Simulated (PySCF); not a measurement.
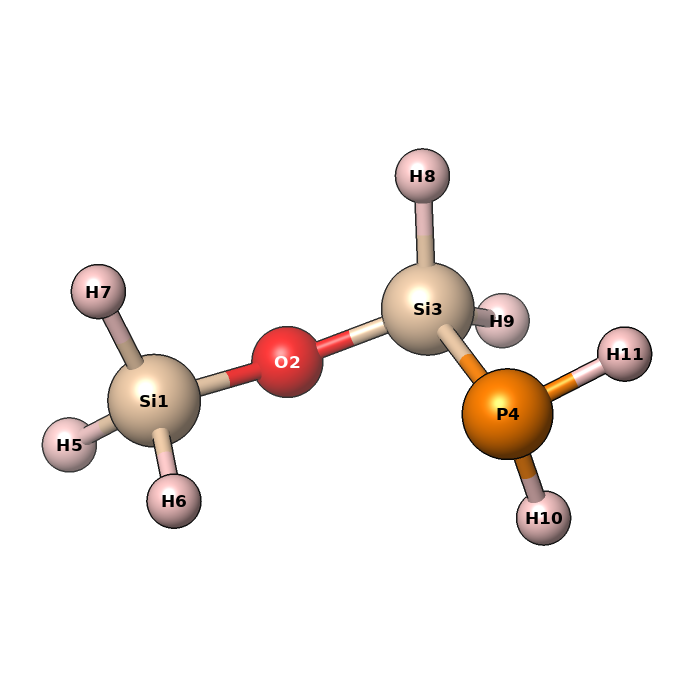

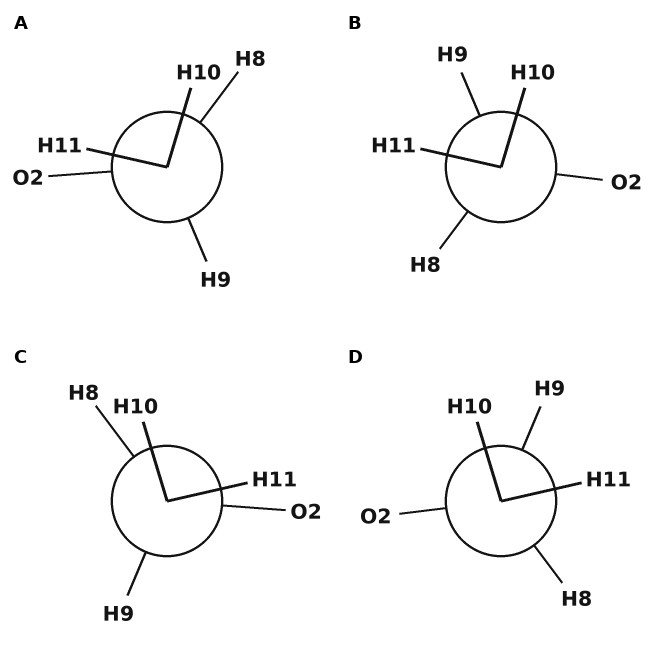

Distant atoms are faded towards the background colour. Bonds that would overlap in a projection are set slightly apart. The geometry was computed by an optimisation with PBE0-D3(BJ)/def2-SVP. No frequency run is at hand to confirm it as a minimum.

Q: Which Newman projection shows the view along P4–Si3, with P4 in front?

A: B. The torsion angle H10–P4–Si3–O2 is 81°, about perpendicular.

The PBE0-D3(BJ)/def2-SVP geometry optimisation behind this (11 atoms in its input) took 33 s of wall time on one thread (processor not recorded).
